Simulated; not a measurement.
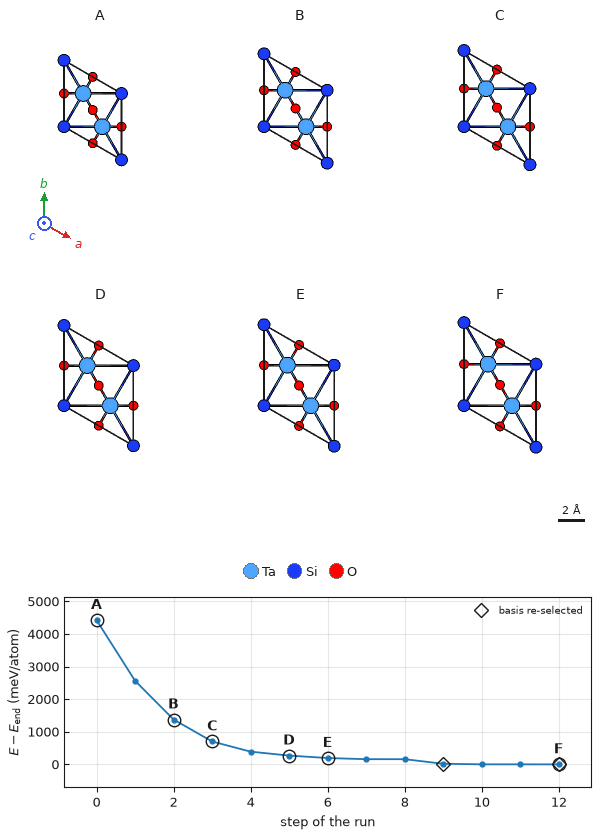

Frames of a relaxation of solid Ta2SiO3 (a generated structure, set up in P6/mmm) (coarse preliminary run), marked on the history of the run. The picture is a ball-and-stick view of the cell of the calculation, seen along the c axis.

The calculation used DFT PBE, scalar-relativistic, plane waves, PAW.

Input
```yaml
crystal:
  lattice:
    - [5.26361153, 0.0, 0.0]
    - [-2.63180577, 4.5584213, 0.0]
    - [0.0, 0.0, 3.61628717]
  atoms:
    - { symbol: Ta, position: [0.33333333, 0.66666667, 0.5] }
    - { symbol: Ta, position: [0.66666667, 0.33333333, 0.5] }
    - { symbol: Si, position: [0.0, 0.0, 0.0] }
    - { symbol: O, position: [0.5, 0.0, 0.5] }
    - { symbol: O, position: [0.0, 0.5, 0.5] }
    - { symbol: O, position: [0.5, 0.5, 0.5] }
basis:
  ecutwfc: 420
kpoints:
  mp_grid: { grid: [6, 6, 6] }
hamiltonian:
  xc: pbe
scf:
  occupations: { method: gaussian, width: 0.1 }
  lower_state_search: "off"
output:
  forces: true
  stress: true
  eigenvalues: true
relax:
  adjacent_minimum: "off"
  f_tol: 0.04
  max_steps: 70
  cell: { stress_tol: 0.4 }
```

Command:
```bash
dft run input.yaml --threads 1 --pin off --max-ram 2560MiB --backend cpu --events-out ev --progress --plain --runs-dir out
```

Question: Describe the path.

Answer: The atoms keep their places relative to the cell (all moves are under 0.005 Å). Cell: a = b 5.264 → 6.590 Å (+25.2 %), c 3.616 → 2.815 Å (−22.2 %). Volume +22.0 %. Near-neighbour distances that change, for instance: Ta1–Ta1 3.616 → 2.815 Å, Si3–Si3 3.616 → 2.815 Å, Ta1–Ta2 3.039 → 3.805 Å, Ta1–Si3 3.536 → 4.057 Å. The space group stays P6/mmm (No. 191). Over 10 accepted moves (12 points after the start) the energy falls by 4427 meV per atom. All forces vanish by symmetry, so only the cell relaxes. The pressure goes from 171.51 to 0.03 GPa. The SCF was repeated twice at an unchanged geometry on a basis and grid sized afresh for the cell, which shifted the energy by 141 meV per atom at most. Cost: 43 s on 1 thread of AMD EPYC 7R43 64-Core Processor (Zen 3), on a shared host, peak memory 0.46 GiB. Energy changes below include the shifts from bases selected anew. From step 0 to 2: volume +19.7 %, energy −3051 meV per atom. From step 2 to 3: volume +7.0 %, energy −674 meV per atom. From step 3 to 5: energy −433 meV per atom. From step 5 to 6: volume −3.6 %, energy −74.7 meV per atom. From step 6 to 12: volume −1.2 %, energy −195 meV per atom.
